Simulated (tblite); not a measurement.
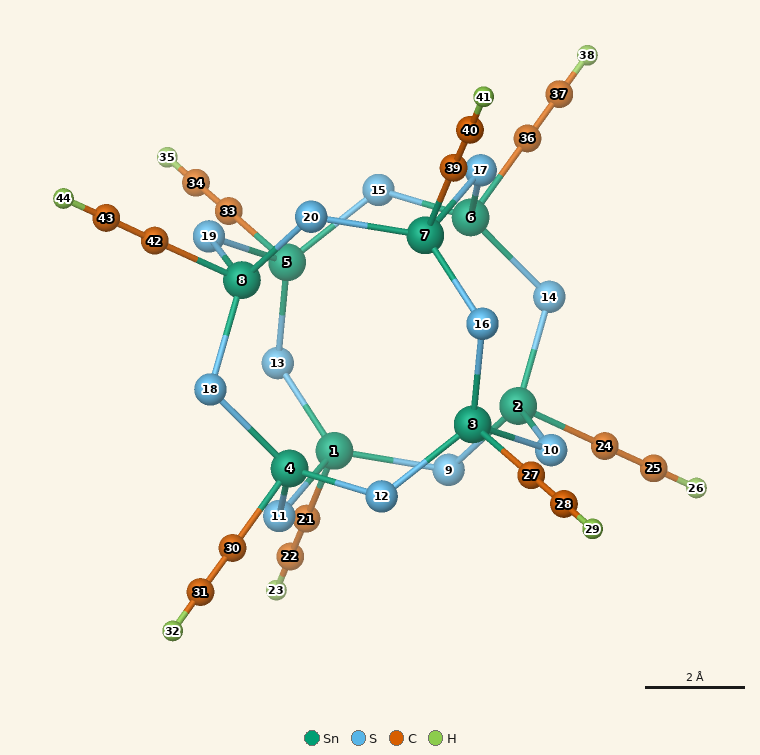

*The structure as given in the input (ball-and-stick view, seen at a tilt; atoms are numbered from 1 in the order of the input). Sticks mark near contacts.*

**Geometry relaxation of C₁₆H₈S₁₂Sn₈ (part 1 of 2)**

System: C₁₆H₈S₁₂Sn₈.
Method: GFN2-xTB geometry optimisation, gas phase (tblite 0.8.0).

### Input file
```
{"job": {"kind": "relax", "xc": "GFN2-xTB", "basis": "xTB"}, "charge": 0, "multiplicity": 1}
Sn     2.798000    -0.001800     1.973400
Sn    -0.003200     2.795700     1.968100
Sn    -2.787900    -0.002300     1.976000
Sn    -0.000700    -2.788700     1.968800
Sn     2.792100    -0.001200    -1.971600
Sn    -0.003300     2.792600    -1.977600
Sn    -2.793000     0.001700    -1.978300
Sn     0.003400    -2.790400    -1.973500
S      2.072200     2.067400     2.926300
S     -2.072300     2.068700     2.928300
S      2.067400    -2.070700     2.924600
S     -2.072000    -2.071500     2.926700
S      4.135600     0.000700     0.005000
S      0.002200     4.138400    -0.002700
S      2.067300     2.074600    -2.926500
S     -4.140900     0.000600     0.006300
S     -2.069100     2.071400    -2.925800
S     -0.001100    -4.142400    -0.001000
S      2.068900    -2.067700    -2.924200
S     -2.066700    -2.068600    -2.924000
C      4.546200     0.003800     3.217800
C      5.531800     0.001500     3.912000
H      6.400300     0.004600     4.529900
C     -0.004200     4.544200     3.214800
C      0.000500     5.535300     3.913100
H     -0.006100     6.396000     4.525800
C     -4.547800     0.002300     3.215600
C     -5.533300     0.000600     3.913400
H     -6.396300     0.000400     4.521300
C      0.001100    -4.548100     3.219700
C      0.003600    -5.532100     3.911100
H     -0.001900    -6.395600     4.523500
C      4.547500     0.000100    -3.218200
C      5.534800    -0.001300    -3.908500
H      6.398100     0.001800    -4.526600
C      0.000500     4.550700    -3.219200
C     -0.000800     5.532800    -3.916300
H      0.000900     6.399400    -4.525900
C     -4.547400    -0.003900    -3.216400
C     -5.537500     0.003400    -3.911000
H     -6.397000    -0.002300    -4.519500
C      0.005900    -4.554100    -3.212600
C      0.004900    -5.531700    -3.915800
H      0.002600    -6.397400    -4.525100
```

The first line tells a small driver script what to run in tblite; the rest is the geometry in Å.

Launched with:
```bash
OMP_NUM_THREADS=4 python <driver script> task.json out
```

### Output
```
step      E/eV     max force
  0   -2556.55558    2.297
  1   -2557.04716    1.785
  2   -2556.70111    7.141
  3   -2557.72762    1.190
  4   -2557.75140    1.602
  5   -2557.85651    0.698
  6   -2557.97947    1.042
  7   -2558.34991    2.477
  8   -2558.62391    5.702
  9   -2558.83782    2.602
 10   -2558.98826    1.138
 11   -2558.99320    1.906
 12   -2559.04251    0.567
 13   -2559.06393    0.517
 14   -2559.10880    0.950
 15   -2559.11047    1.215
 16   -2559.13204    0.202
 17   -2559.13400    0.108
 18   -2559.13509    0.243
 19   -2559.13513    0.229
 20   -2559.13571    0.047
 21   -2559.13576    0.012
```

### Trajectory as extended XYZ (Å, eV, eV/Å), 11 of the 22 frames kept, from step=0 to step=21
```
44
Properties=species:S:1:pos:R:3:forces:R:3 step=0 energy=-2556.55558
Sn    2.7980   -0.0018    1.9734    1.6840   0.0260   1.3480
Sn   -0.0032    2.7957    1.9681    0.0460   1.7020   1.3540
Sn   -2.7879   -0.0023    1.9760   -1.8440   0.0280   1.2700
Sn   -0.0007   -2.7887    1.9688   -0.0140  -1.8680   1.3360
Sn    2.7921   -0.0012   -1.9716    1.7980   0.0810  -1.3110
Sn   -0.0033    2.7926   -1.9776    0.0460   1.8290  -1.2650
Sn   -2.7930    0.0017   -1.9783   -1.8280  -0.0190  -1.1610
Sn    0.0034   -2.7904   -1.9735   -0.0350  -1.8710  -1.2670
S     2.0722    2.0674    2.9263   -0.1270  -0.0510  -0.1320
S    -2.0723    2.0687    2.9283    0.0980  -0.0460  -0.1050
S     2.0674   -2.0707    2.9246   -0.0460   0.0750  -0.0910
S    -2.0720   -2.0715    2.9267    0.0830   0.0370  -0.0850
S     4.1356    0.0007    0.0050   -0.0560  -0.0030  -0.0750
S     0.0022    4.1384   -0.0027   -0.0040  -0.0880  -0.0300
S     2.0673    2.0746   -2.9265   -0.0350  -0.1220   0.1070
S    -4.1409    0.0006    0.0063    0.1730   0.0000  -0.0730
S    -2.0691    2.0714   -2.9258    0.0200  -0.0590   0.0530
S    -0.0011   -4.1424   -0.0010    0.0010   0.1360  -0.0050
S     2.0689   -2.0677   -2.9242   -0.0300   0.0520   0.0600
S    -2.0667   -2.0686   -2.9240    0.0600   0.0540   0.0740
C     4.5462    0.0038    3.2178   -0.1060  -0.0160  -0.0920
C     5.5318    0.0015    3.9120    0.0530   0.0090   0.0490
H     6.4003    0.0046    4.5299   -0.3330  -0.0040  -0.2400
C    -0.0042    4.5442    3.2148    0.0130   0.4590   0.3030
C     0.0005    5.5353    3.9131   -0.0220  -0.7910  -0.5490
H    -0.0061    6.3960    4.5258    0.0110  -0.0700  -0.0520
C    -4.5478    0.0023    3.2156    0.0060  -0.0100   0.0060
C    -5.5333    0.0006    3.9134    0.4010   0.0020  -0.2890
H    -6.3963    0.0004    4.5213    0.0420   0.0010  -0.0280
C     0.0011   -4.5481    3.2197    0.0010   0.4570  -0.3360
C     0.0036   -5.5321    3.9111   -0.0150  -0.0930   0.0750
H    -0.0019   -6.3956    4.5235    0.0100   0.1250  -0.0910
C     4.5475    0.0001   -3.2182   -0.2260  -0.0030   0.1820
C     5.5348   -0.0013   -3.9085   -0.0090   0.0090  -0.0210
H     6.3981    0.0018   -4.5266   -0.2110  -0.0050   0.1630
C     0.0005    4.5507   -3.2192   -0.0110  -0.2670   0.1850
C    -0.0008    5.5328   -3.9163    0.0050  -0.0200   0.0250
H     0.0009    6.3994   -4.5259   -0.0010  -0.1570   0.1050
C    -4.5474   -0.0039   -3.2164   -0.1960   0.0200  -0.1350
C    -5.5375    0.0034   -3.9110    0.6420  -0.0240   0.4410
H    -6.3970   -0.0023   -4.5195   -0.0370   0.0090  -0.0200
C     0.0059   -4.5541   -3.2126   -0.0050   0.3150   0.1900
C     0.0049   -5.5317   -3.9158   -0.0040   0.0300   0.0440
H     0.0026   -6.3974   -4.5251    0.0040   0.1320   0.0860
44
Properties=species:S:1:pos:R:3:forces:R:3 step=2 energy=-2556.70111
Sn    2.9421    0.0001    2.0879   -1.4350  -0.0190  -1.1630
Sn    0.0006    2.9442    2.0853   -0.0350  -2.2480  -1.7190
Sn   -2.9461   -0.0001    2.0851    2.1130  -0.0120  -1.4820
Sn   -0.0018   -2.9472    2.0820    0.0060   1.7470  -1.2560
Sn    2.9454    0.0054   -2.0832   -1.6550  -0.0710   1.2000
Sn    0.0004    2.9481   -2.0854   -0.0490  -1.7550   1.2270
Sn   -2.9502    0.0001   -2.0789    2.3280   0.0160   1.5250
Sn    0.0007   -2.9496   -2.0815    0.0250   1.8430   1.2300
S     2.0611    2.0631    2.9150    0.0150   0.0100   0.0250
S    -2.0637    2.0646    2.9190    0.0050  -0.0260  -0.0180
S     2.0633   -2.0641    2.9166   -0.0250  -0.0090  -0.0040
S    -2.0648   -2.0680    2.9191   -0.0010   0.0380  -0.0250
S     4.1302    0.0005   -0.0013   -0.0690   0.0030   0.0560
S     0.0019    4.1303   -0.0048   -0.0010  -0.0600   0.0690
S     2.0642    2.0641   -2.9173   -0.0150   0.0260  -0.0080
S    -4.1259    0.0006    0.0001   -0.0040   0.0000   0.0530
S    -2.0672    2.0659   -2.9208    0.0280  -0.0380   0.0500
S    -0.0010   -4.1304   -0.0013   -0.0020   0.0170   0.0400
S     2.0660   -2.0630   -2.9186   -0.0380   0.0230   0.0430
S    -2.0614   -2.0637   -2.9173    0.0070   0.0300   0.0330
C     4.5550    0.0023    3.2226    0.2070   0.0030   0.1530
C     5.5218    0.0023    3.9060    1.6840   0.0030   1.1960
H     6.3761    0.0042    4.5123    0.2560  -0.0020   0.1750
C    -0.0032    4.5268    3.2007    0.0090   5.8310   4.1230
C    -0.0014    5.5416    3.9185   -0.0090  -3.8230  -2.7020
H    -0.0050    6.3776    4.5125    0.0000   0.9470   0.6680
C    -4.5351    0.0014    3.2076   -3.2960   0.0000   2.3270
C    -5.5247    0.0007    3.9068    0.5680   0.0010  -0.4040
H    -6.3861    0.0004    4.5143   -0.0260   0.0000   0.0200
C     0.0013   -4.5466    3.2173    0.0030   0.2380  -0.1640
C     0.0022   -5.5084    3.8952   -0.0080  -3.2380   2.2890
H    -0.0010   -6.3878    4.5177    0.0080   0.5890  -0.4180
C     4.5494   -0.0001   -3.2175    0.4710   0.0030  -0.3370
C     5.5184   -0.0005   -3.8994    1.9740   0.0050  -1.4050
H     6.3823    0.0013   -4.5142   -0.1260  -0.0060   0.0980
C    -0.0004    4.5491   -3.2185    0.0030   0.6660  -0.4750
C    -0.0004    5.5169   -3.9041    0.0030   1.9870  -1.4010
H     0.0008    6.3871   -4.5177   -0.0030  -0.2600   0.1800
C    -4.5291   -0.0024   -3.2033   -4.8770   0.0070  -3.4340
C    -5.5353    0.0014   -3.9104    2.2570  -0.0170   1.5830
H    -6.3888   -0.0014   -4.5132   -0.2950   0.0050  -0.2100
C     0.0054   -4.5492   -3.2122   -0.0010  -0.7560  -0.5330
C     0.0045   -5.5147   -3.9016   -0.0050  -2.0460  -1.4470
H     0.0029   -6.3866   -4.5181    0.0040   0.3490   0.2420
44
Properties=species:S:1:pos:R:3:forces:R:3 step=4 energy=-2557.75140
Sn    2.8900   -0.0007    2.0455    0.1110  -0.0030   0.0510
Sn   -0.0009    2.8866    2.0395   -0.0030   0.2170   0.1340
Sn   -2.8857   -0.0009    2.0434   -0.1300  -0.0020   0.0910
Sn   -0.0014   -2.8883    2.0398    0.0040  -0.1100   0.0770
Sn    2.8889    0.0026   -2.0419    0.1080  -0.0120  -0.0710
Sn   -0.0012    2.8901   -2.0452   -0.0060   0.1030  -0.0750
Sn   -2.8885    0.0008   -2.0399   -0.1540   0.0000  -0.1310
Sn    0.0018   -2.8899   -2.0414    0.0060  -0.0990  -0.0810
S     2.0643    2.0644    2.9184   -0.0200  -0.0090  -0.0190
S    -2.0659    2.0654    2.9213    0.0250  -0.0190  -0.0300
S     2.0641   -2.0660    2.9187   -0.0170   0.0170  -0.0230
S    -2.0668   -2.0684    2.9208    0.0180   0.0230  -0.0290
S     4.1307    0.0006    0.0012   -0.0410   0.0000   0.0040
S     0.0019    4.1317   -0.0033   -0.0020  -0.0430   0.0180
S     2.0648    2.0672   -2.9199   -0.0130  -0.0180   0.0200
S    -4.1301    0.0006    0.0024    0.0350   0.0000  -0.0010
S    -2.0674    2.0669   -2.9215    0.0170  -0.0270   0.0310
S    -0.0010   -4.1334   -0.0008    0.0000   0.0370   0.0110
S     2.0663   -2.0639   -2.9195   -0.0200   0.0220   0.0310
S    -2.0628   -2.0646   -2.9187    0.0160   0.0220   0.0280
C     4.5559    0.0027    3.2237    1.0080  -0.0050   0.7130
C     5.5409    0.0021    3.9193   -0.6410   0.0040  -0.4470
H     6.3891    0.0043    4.5215    0.4590  -0.0010   0.3220
C    -0.0034    4.5577    3.2231    0.0070   0.3700   0.2570
C    -0.0010    5.5374    3.9153   -0.0090   0.0500   0.0410
H    -0.0052    6.3892    4.5207    0.0050   0.3080   0.2150
C    -4.5536    0.0016    3.2204   -1.2540  -0.0050   0.8890
C    -5.5408    0.0006    3.9183    0.9520   0.0010  -0.6750
H    -6.3896    0.0004    4.5167   -0.5100   0.0010   0.3610
C     0.0013   -4.5517    3.2212    0.0020  -1.2900   0.9050
C     0.0025   -5.5402    3.9175   -0.0080   0.9520  -0.6670
H    -0.0012   -6.3882    4.5181    0.0040  -0.4910   0.3470
C     4.5542    0.0000   -3.2215    1.1710   0.0020  -0.8190
C     5.5424   -0.0007   -3.9159   -0.8350   0.0050   0.5760
H     6.3889    0.0013   -4.5191    0.4860  -0.0030  -0.3380
C    -0.0001    4.5559   -3.2232   -0.0010   1.2300  -0.8740
C    -0.0004    5.5419   -3.9220    0.0020  -0.8980   0.6400
H     0.0008    6.3912   -4.5205   -0.0010   0.4960  -0.3530
C    -4.5565   -0.0029   -3.2225   -0.8560   0.0070  -0.5970
C    -5.5423    0.0018   -3.9150    0.5090  -0.0120   0.3530
H    -6.3927   -0.0015   -4.5161   -0.4210   0.0050  -0.2960
C     0.0055   -4.5573   -3.2171   -0.0050  -1.2990  -0.9380
C     0.0046   -5.5410   -3.9208   -0.0010   0.9830   0.7110
H     0.0029   -6.3893   -4.5199    0.0020  -0.5080  -0.3630
44
Properties=species:S:1:pos:R:3:forces:R:3 step=6 energy=-2557.97947
Sn    2.9188   -0.0006    2.0656   -0.1430   0.0030  -0.1240
Sn   -0.0006    2.9190    2.0626   -0.0070  -0.1830  -0.1510
Sn   -2.9173   -0.0007    2.0653    0.1730  -0.0010  -0.1210
Sn   -0.0013   -2.9191    2.0617    0.0050   0.1430  -0.0950
Sn    2.9189    0.0026   -2.0631   -0.1490  -0.0140   0.1140
Sn   -0.0012    2.9200   -2.0662   -0.0070  -0.1500   0.1040
Sn   -2.9195    0.0005   -2.0620    0.1810   0.0000   0.1060
Sn    0.0019   -2.9201   -2.0630    0.0040   0.1540   0.1020
S     2.0612    2.0632    2.9155    0.0170   0.0070   0.0190
S    -2.0629    2.0634    2.9177   -0.0090   0.0040   0.0100
S     2.0622   -2.0639    2.9159    0.0070  -0.0100   0.0130
S    -2.0644   -2.0662    2.9175   -0.0110   0.0000   0.0080
S     4.1268    0.0006    0.0006    0.0100   0.0010   0.0080
S     0.0018    4.1273   -0.0022   -0.0010   0.0100   0.0070
S     2.0634    2.0644   -2.9171    0.0040   0.0170  -0.0160
S    -4.1253    0.0006    0.0015   -0.0210   0.0000   0.0080
S    -2.0659    2.0641   -2.9184   -0.0010   0.0070  -0.0050
S    -0.0010   -4.1290    0.0001    0.0000  -0.0160  -0.0010
S     2.0643   -2.0616   -2.9164    0.0040  -0.0080  -0.0070
S    -2.0609   -2.0622   -2.9157   -0.0070  -0.0080  -0.0100
C     4.5800    0.0022    3.2406    0.0110  -0.0020   0.0100
C     5.5547    0.0025    3.9296    0.6130   0.0020   0.4360
H     6.4076    0.0042    4.5343    0.3020  -0.0010   0.2110
C    -0.0028    4.5773    3.2365    0.0040   0.3950   0.2770
C    -0.0019    5.5547    3.9281   -0.0050   0.2090   0.1500
H    -0.0047    6.4056    4.5320    0.0020   0.3670   0.2580
C    -4.5782    0.0013    3.2381   -0.0350  -0.0010   0.0260
C    -5.5531    0.0007    3.9268   -0.6290   0.0000   0.4430
H    -6.4077    0.0005    4.5297   -0.2890   0.0010   0.2050
C     0.0014   -4.5787    3.2397    0.0000   0.2390  -0.1710
C     0.0017   -5.5519    3.9262   -0.0040  -0.8510   0.6020
H    -0.0006   -6.4051    4.5299    0.0030  -0.3140   0.2220
C     4.5796    0.0002   -3.2387   -0.0800   0.0020   0.0580
C     5.5544   -0.0002   -3.9256    0.7100   0.0030  -0.5080
H     6.4069    0.0010   -4.5311    0.3000  -0.0030  -0.2080
C    -0.0003    4.5814   -3.2415   -0.0010  -0.1100   0.0760
C    -0.0002    5.5546   -3.9304    0.0010   0.7380  -0.5190
H     0.0007    6.4089   -4.5333   -0.0010   0.2960  -0.2110
C    -4.5785   -0.0023   -3.2377   -0.2570   0.0010  -0.1780
C    -5.5569    0.0008   -3.9258   -0.3700  -0.0060  -0.2630
H    -6.4104   -0.0010   -4.5284   -0.3210   0.0030  -0.2260
C     0.0051   -4.5827   -3.2364   -0.0030   0.1620   0.1090
C     0.0043   -5.5531   -3.9284   -0.0020  -0.7940  -0.5600
H     0.0032   -6.4067   -4.5326    0.0020  -0.2920  -0.2090
44
Properties=species:S:1:pos:R:3:forces:R:3 step=8 energy=-2558.62391
Sn    3.0310    0.0000    2.1382   -0.2750   0.0340  -0.0840
Sn   -0.0004    3.0465    2.1488    0.0050  -0.4710  -0.2570
Sn   -3.0391   -0.0002    2.1497    0.4190   0.0120  -0.3080
Sn    0.0002   -3.0367    2.1461   -0.0050   0.1750  -0.0860
Sn    3.0341   -0.0003   -2.1430   -0.2400   0.0400   0.1540
Sn   -0.0026    3.0343   -2.1465    0.0250  -0.2330   0.1710
Sn   -3.0388   -0.0005   -2.1524    0.4710  -0.0100   0.4120
Sn    0.0030   -3.0348   -2.1467   -0.0300   0.1840   0.1870
S     2.0499    2.0588    2.9052    0.1550   0.0880   0.1670
S    -2.0500    2.0547    2.9028   -0.1530   0.1200   0.1920
S     2.0545   -2.0558    2.9052    0.1340  -0.1160   0.1720
S    -2.0552   -2.0555    2.9038   -0.1330  -0.1290   0.1850
S     4.1100    0.0007   -0.0002    0.2870  -0.0010  -0.0180
S     0.0007    4.1084    0.0049    0.0000   0.2830  -0.0870
S     2.0577    2.0544   -2.9070    0.0910   0.1420  -0.1660
S    -4.1073    0.0007   -0.0013   -0.2510   0.0000  -0.0030
S    -2.0591    2.0520   -2.9048   -0.1060   0.1690  -0.1970
S    -0.0012   -4.1111    0.0041    0.0020  -0.2550  -0.0650
S     2.0557   -2.0518   -2.9029    0.1320  -0.1540  -0.2010
S    -2.0533   -2.0524   -2.9031   -0.1160  -0.1570  -0.1980
C     4.7179   -0.0007    3.3377    0.4070   0.0090   0.2860
C     5.6984    0.0048    4.0343   -0.1160  -0.0100  -0.0940
H     6.5581    0.0035    4.6389    0.1180   0.0040   0.0920
C     0.0010    4.7253    3.3382    0.0040  -1.8240  -1.3000
C    -0.0072    5.6835    4.0221    0.0040   2.5090   1.7750
H    -0.0019    6.5489    4.6320   -0.0130  -0.0840  -0.0510
C    -4.7193   -0.0009    3.3394    0.4850   0.0040  -0.3440
C    -5.6938    0.0008    4.0246   -1.0140   0.0000   0.7200
H    -6.5541    0.0009    4.6337   -0.0420   0.0000   0.0270
C     0.0021   -4.7347    3.3467    0.0110   3.9730  -2.8190
C    -0.0028   -5.6794    4.0187   -0.0010  -4.6530   3.2950
H     0.0024   -6.5529    4.6338   -0.0120   0.3380  -0.2320
C     4.7246    0.0013   -3.3371   -1.0920  -0.0040   0.7730
C     5.6889    0.0025   -4.0279    1.5800  -0.0080  -1.1000
H     6.5562   -0.0011   -4.6328   -0.0600   0.0070   0.0250
C    -0.0014    4.7254   -3.3452   -0.0060  -1.4370   1.0190
C     0.0012    5.6932   -4.0256   -0.0020   1.9290  -1.3690
H     0.0001    6.5563   -4.6392    0.0040  -0.0950   0.0730
C    -4.7157    0.0004   -3.3318   -0.7310  -0.0110  -0.5250
C    -5.6980   -0.0052   -4.0279    0.3550   0.0200   0.2590
H    -6.5536    0.0022   -4.6287   -0.2930  -0.0100  -0.2100
C     0.0027   -4.7280   -3.3468   -0.0010   2.6350   1.8520
C     0.0029   -5.6878   -4.0183    0.0040  -3.2520  -2.3090
H     0.0047   -6.5532   -4.6386   -0.0030   0.2390   0.1880
```

Cost: the GFN2-xTB geometry optimisation behind this (44 atoms in its input) took 7.1 s of wall time on 4 threads of Arm Neoverse N1, with a peak memory of 0.17 GiB. The host was shared with other jobs.
